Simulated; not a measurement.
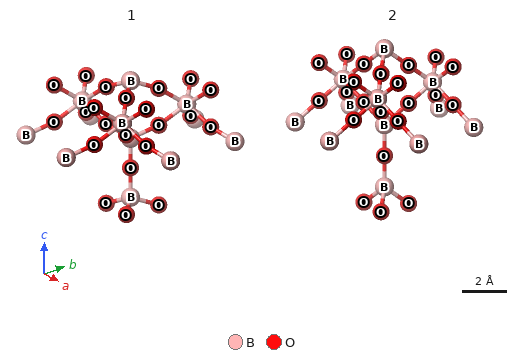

Two geometries of crystalline B3O7 (a generated structure, set up in P-6m2) (coarse preliminary run), drawn at one scale. One is the start of a relaxation, the other its converged end. Style: ball-and-stick. Shown: the atoms within 4.2 Å of the atom that moves most (axes of the cell of the calculation), slightly off an axis.

These are results of DFT PBE, scalar-relativistic, plane waves, PAW, not measurements. (plane-wave cutoff 420 eV; k-point mesh 6 × 6 × 4; occupations gaussian; smearing width 0.1 eV; no spin polarisation; cell and atoms relaxed; force threshold 0.04 eV/Å; at most 70 steps)

Question: Which one is relaxed?

Answer: Structure 1 is the relaxed one. The largest moves relative to the cell, 0.15 Å, are those of B atoms. Largest moves by element: B 0.15 Å, O 0.11 Å. The drawn cell changes as follows: a = b 4.127 → 4.829 Å (+17.0 %), c 6.506 → 5.491 Å (−15.6 %); the volume changes by +15.6 %. Near-neighbour distances that change, for instance: B–O 1.490 → 1.638 Å, B–O 1.464 → 1.389 Å, B–O 1.490 → 1.483 Å. Bond angles that change, for instance: O–B–O 87.7° → 109.8°, O–B–O 126.9° → 109.2°, B–O–B 180.0° → 167.1°. The space group stays P-6m2 (No. 187). After 12 accepted moves (16 points after the start) the energy has fallen by 607 meV per atom. Largest force component: 5.1 eV/Å at the start, 0.012 eV/Å at the end. Pressure: 29.19 GPa at the start and −0.09 GPa at the end. The line search rejected the trial step at point 10 of the run, counted from 0. At 3 points the geometry stayed and the basis and grid were re-selected for the new cell (energy shift of 40.6 meV per atom at most each time).

Limits of the set-up: an odd number of electrons was run without spin polarisation, which fails if the electron would localise.

Cost: the PBE cell relaxation behind this (10 atoms in its input) took 1.8 min of wall time on one thread of Intel Xeon Platinum 8259CL (Skylake/Cascade Lake), with a peak memory of 0.43 GiB. The command was `dft run input.yaml --threads 1 --pin off --max-ram 2560MiB --backend cpu --events-out ev --progress --plain --runs-dir out`. The host was shared, and the program was a development build.
